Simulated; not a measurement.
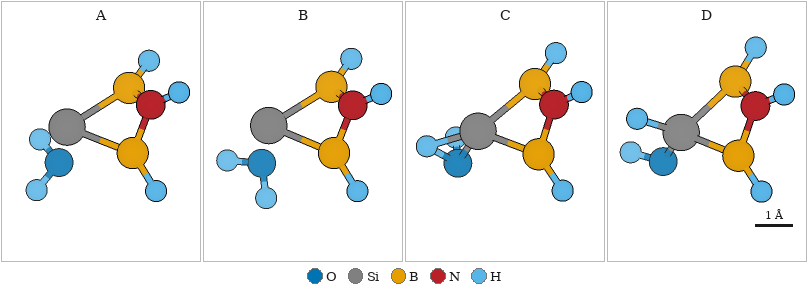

4 geometries from a converged minimum-energy path of B$_{2}$SiNH$_{5}$O, shuffled. The picture is a ball-and-stick view, seen from a free direction.

These are results of an electronic-structure code, RKS PBE-D4/def2-SVP, not measurements. Run with 5 movable images; climbing image; force threshold 0.03 eV/Å; iteration limit 60; starting path through a guess of the saddle point.

### One of them is the converged climbing image. Which?

C. In order along the path, whose images run from 0 to 6: D (image 0, 0.0 kJ/mol), C (image 2, +250.3 kJ/mol), A (image 4, +158.9 kJ/mol), B (image 5, +157.5 kJ/mol). A hydrogen atom shifts from one atom to another. Breaking: H–Si (1.51 → 2.58 Å). Forming: H–O (2.63 → 0.98 Å).

Time and hardware: of two timed runs behind this, the shorter took 35 s of wall time and the longer 1.9 min, on 2 threads of AMD EPYC 9R14 (Zen 4). The hosts were shared, so the times are rough. The program was a development build.
